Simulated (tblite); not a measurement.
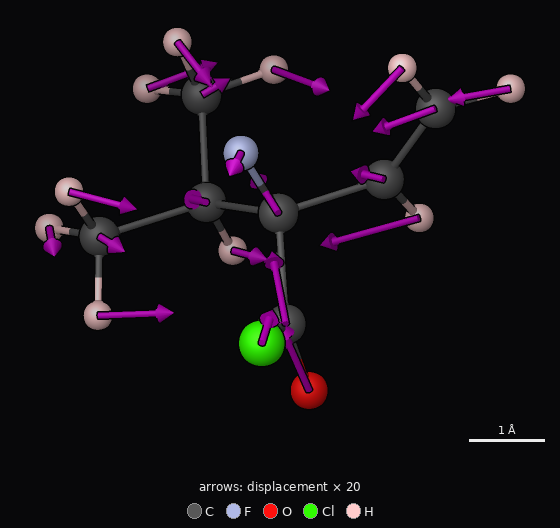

A relaxation of C7H10ClFO. The starting structure is drawn; purple arrows show the displacements, magnified 20 times. The two geometries are superimposed by the best rigid fit.

Style: ball-and-stick. Shown at a tilt.

The calculation used GFN2-xTB geometry optimisation, gas phase in tblite 0.8.0. 

> What happened in the run?

The energy falls by 22.3 kJ/mol in 29 geometry steps. The largest move after the best rigid fit is that of an H atom, 0.078 Å. By element the largest moves are H 0.078 Å, O 0.065 Å, C 0.064 Å, Cl 0.038 Å, F 0.027 Å. Near-neighbour distances that change, for instance: C–O 1.239 → 1.188 Å, C–C 1.345 → 1.319 Å, C–C 1.542 → 1.521 Å, C–C 1.525 → 1.510 Å. Bond angles that change, for instance: O–C–Cl 124.9° → 121.1°, C–C–H 119.4° → 122.6°, C–C–O 121.7° → 124.8°. Cost: 0.44 s on 1 thread of Arm Neoverse N1, with other jobs on the host.
